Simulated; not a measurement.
A series of calculations on BSiH₆OF

**1. Relaxation**

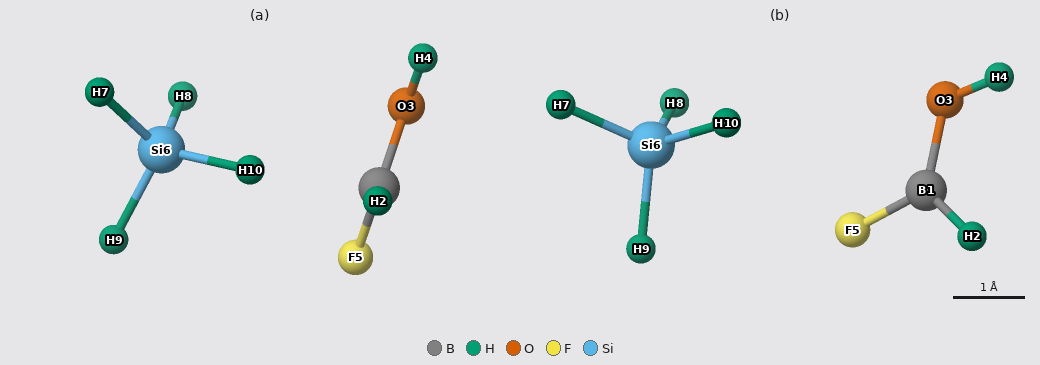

The structure of BSiH$_{6}$OF before (left) and after (right) a relaxation, at one scale.

A ball-and-stick model, seen at a tilt.

The run was meant to prepare an end point of a later path (reaction) calculation, from a guessed geometry; whether the relaxed structure still is that end point isn't judged here.

These are results of RKS PBE0-D4/6-31G* in the program, not measurements.

Input file:
```yaml
crystal:
  periodic: [false, false, false]
  atoms:
    - { symbol: B, position_ang: [-0.076612, -0.42595, -0.167188] }
    - { symbol: H, position_ang: [-0.135599, -0.817849, 0.955748] }
    - { symbol: O, position_ang: [1.058372, -0.427931, -0.900061] }
    - { symbol: H, position_ang: [1.828154, -0.754522, -0.420101] }
    - { symbol: F, position_ang: [-1.180327, 0.009621, -0.765941] }
    - { symbol: Si, position_ang: [0.119776, 2.450721, 1.11611] }
    - { symbol: H, position_ang: [0.916574, 3.105237, 2.193628] }
    - { symbol: H, position_ang: [0.773304, 2.689176, -0.197193] }
    - { symbol: H, position_ang: [-1.259334, 3.006179, 1.104742] }
    - { symbol: H, position_ang: [0.064692, 1.001717, 1.375155] }
basis:
  gaussian: { orbitals: "6-31G*" }
hamiltonian:
  xc: pbe0
  dispersion: d4
relax:
  f_tol: 0.03
  max_steps: 50
```

Launched with:
```bash
dft run input.yaml --threads 1 --pin off --max-ram 2048MiB --backend cpu --events-out ev --progress --plain --runs-dir out
```

### Summarise the run.

After 24 accepted moves (28 points after the start) the energy has fallen by 0.237 eV. The largest force component goes from 0.59 to 0.023 eV/Å. The line search rejected the trial steps at points 7, 9, 15, 21 of the run, counted from 0. The forces were under the threshold at step 19 (counted from 0), but the run went on from there. H2 moves most after the best rigid fit: 1.26 Å. By element the largest moves are H 1.26 Å, F 0.53 Å, Si 0.44 Å, B 0.39 Å, O 0.34 Å. Among the contacts that change: Si6–H10 1.473 → 1.489 Å, B1–H2 1.191 → 1.200 Å.

**2. Relaxation**

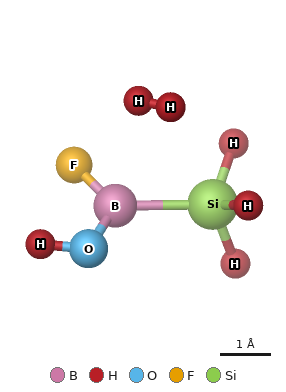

Starting structure of BSiH6OF. A ball-and-stick model, seen at a tilt.

The run was meant to prepare an end point of a later path (reaction) calculation, from a guessed geometry; whether the relaxed structure still is that end point isn't judged here.

Computed with an electronic-structure code, RKS PBE0-D4/6-31G*.

Input file:
```yaml
crystal:
  periodic: [false, false, false]
  atoms:
    - { symbol: B, position_ang: [0.257788, 0.473367, -0.315981] }
    - { symbol: H, position_ang: [-0.56823, -0.176705, 1.840189] }
    - { symbol: O, position_ang: [1.452719, -0.113141, -0.556905] }
    - { symbol: H, position_ang: [1.343914, -0.987749, -0.961431] }
    - { symbol: F, position_ang: [-0.855163, -0.194909, -0.652717] }
    - { symbol: Si, position_ang: [0.189172, 2.27014, 0.503103] }
    - { symbol: H, position_ang: [1.131702, 2.341711, 1.656816] }
    - { symbol: H, position_ang: [0.583363, 3.334189, -0.468197] }
    - { symbol: H, position_ang: [-1.180155, 2.587473, 0.998847] }
    - { symbol: H, position_ang: [-0.246109, 0.302024, 2.251176] }
basis:
  gaussian: { orbitals: "6-31G*" }
hamiltonian:
  xc: pbe0
  dispersion: d4
relax:
  f_tol: 0.03
  max_steps: 50
```

Launched with:
```bash
dft run input.yaml --threads 1 --pin off --max-ram 2048MiB --backend cpu --events-out ev --progress --plain --runs-dir out
```

Predict the outcome.

The largest move after the best rigid fit is that of H10, 1.49 Å. Largest moves by element: H 1.49 Å, F 1.33 Å, O 1.08 Å, B 0.31 Å, Si 0.27 Å. Some distances before and after: B1–Si6 1.976 → 2.030 Å, H2–H10 0.708 → 0.744 Å. Among other motions, groups turn about B1–Si6 by about 75°. After 42 accepted moves (48 points after the start) the energy has fallen by 0.200 eV. The largest force component goes from 1.1 to 0.023 eV/Å. The line search rejected the trial steps at points 4, 16, 18, 21, 32, 33 of the run, counted from 0. The forces were under the threshold at step 15 (counted from 0), but the run went on from there.

Step by step:

```
step  E − E(0), eV  largest force component, eV/Å      note
   0        0.0000                         1.0533          
   1       -0.1216                         0.5162          
   2       -0.1602                         0.3665          
   3       -0.1687                         0.2652          
   4       -0.1309                         1.0007  rejected
   5       -0.1748                         0.0624          
   6       -0.1773                         0.0788          
   7       -0.1787                         0.1570          
   8       -0.1802                         0.1500          
   9       -0.1813                         0.2276          
  10       -0.1832                         0.1324          
  12       -0.1851                         0.1611          
  14       -0.1870                         0.0814          
  16       -0.1876                         0.1906  rejected
  18       -0.1880                         0.1616  rejected
  20       -0.1890                         0.0816          
  22       -0.1893                         0.0562          
  24       -0.1896                         0.0568          
  26       -0.1898                         0.0781          
  28       -0.1903                         0.0547          
  30       -0.1907                         0.1546          
  32       -0.1905                         0.3043  rejected
  34       -0.1917                         0.0034          
  36       -0.1929                         0.1696          
  38       -0.1950                         0.1109          
  40       -0.1967                         0.0910          
  42       -0.1988                         0.0678          
  44       -0.1996                         0.0919          
  46       -0.1999                         0.0948          
  48       -0.2001                         0.0233
```

Final geometry:

```xyz
10

B     0.5530    0.4807   -0.3954
H    -0.9492   -0.3556    2.5910
O     1.2135    0.2419   -1.5487
H     1.2289   -0.7047   -1.7604
F     0.0313   -0.5598    0.2714
Si    0.3551    2.3709    0.3181
H     1.0079    2.4835    1.6551
H     0.9696    3.3721   -0.5967
H    -1.0880    2.7070    0.4923
H    -1.2131   -0.1995    3.2683
```

After the run, drawn alike:

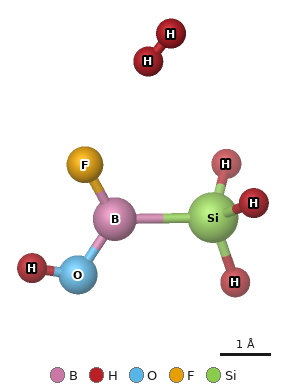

Limits of the set-up: the start holds two separate molecules, 2.4 Å apart at their closest, whose relative position is a soft coordinate.

**3. Path**

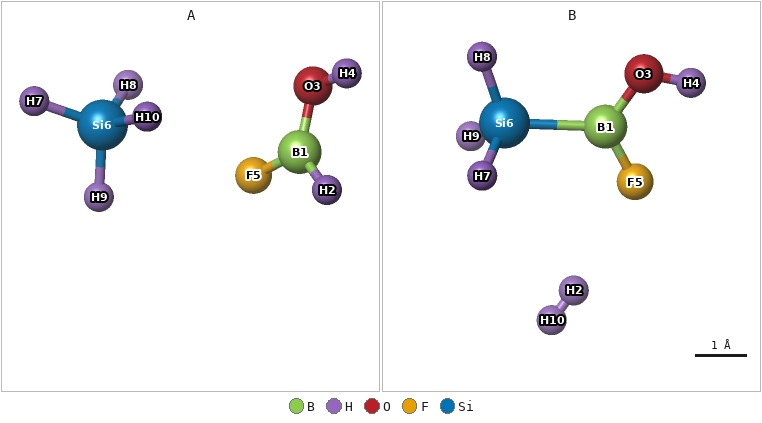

The two relaxed end points of a path for BSiH6OF, made up at the start of BH2OF and SiH₄. The picture is a ball-and-stick view, seen face on.

These are results of RKS PBE0-D4/6-31G* in the program, not measurements.

Set-up: 7 movable images; climbing image; force threshold 0.03 eV/Å; iteration limit 60.

Start:
```xyz
10

B    -0.0608   -0.7655   -0.3677
H    -0.5568   -1.7203    0.1639
O     1.2184   -0.7290   -0.7915
H     1.6776   -1.5576   -0.6117
F    -0.7977    0.3238   -0.5548
Si    0.1226    2.8537    1.2837
H     0.5729    3.9765    2.1548
H     0.6407    3.0629   -0.0933
H    -1.3641    2.8132    1.2739
H     0.6564    1.5786    1.8375
```

End:
```xyz
10

B     0.6165    0.4825   -0.3673
H    -1.0005   -0.3691    2.5541
O     1.3454    0.2538   -1.4808
H     1.4124   -0.6945   -1.6734
F     0.1063   -0.5687    0.2917
Si    0.3008    2.3738    0.2994
H     0.8782    2.5374    1.6654
H     0.9181    3.3857   -0.6018
H    -1.1625    2.6490    0.3936
H    -1.3056   -0.2135    3.2141
```

Predict the minimum-energy path and its barrier.

The energy climbs by 2.26 eV to image 4 and then falls by 1.82 eV, so the end point sits at +0.44 eV. Breaking: B1–H2 (1.20 → 1.36 at the top → 3.45 Å), Si6–H10 (1.49 → 1.95 at the top → 4.22 Å). Forming: B1–Si6 (3.98 → 2.17 at the top → 2.03 Å), H2–H10 (3.89 → 1.03 at the top → 0.74 Å). The band converged in 26 iterations. The largest component of the band force went from 41 to 0.023 eV/Å. The climbing image converged on the top of the path. Its vibrational analysis gives one imaginary mode (1168i cm⁻¹), as a transition state must have.

Energies of the converged images:

```
image  path (Å)  E (eV)
    0      0.00   0.000
    1      1.01   0.006
    2      2.02   0.048
    3      3.03   0.556
    4      4.04   2.262
    5      5.33   0.604
    6      6.63   0.457
    7      7.92   0.441
    8      9.22   0.438
```

The geometry at the top of the path:

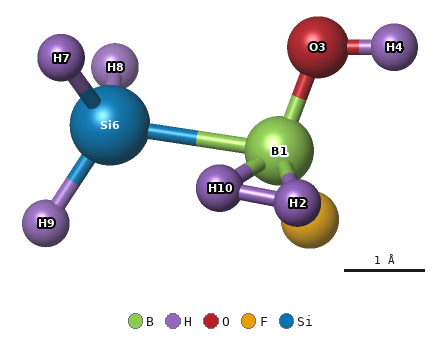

Limits of the set-up: the start holds two separate molecules, 3.1 Å apart at their closest, whose relative position is a soft coordinate.

Cost: 9.1 min on 1 thread of Arm Neoverse V1, with other jobs on the host, peak memory 0.18 GiB.
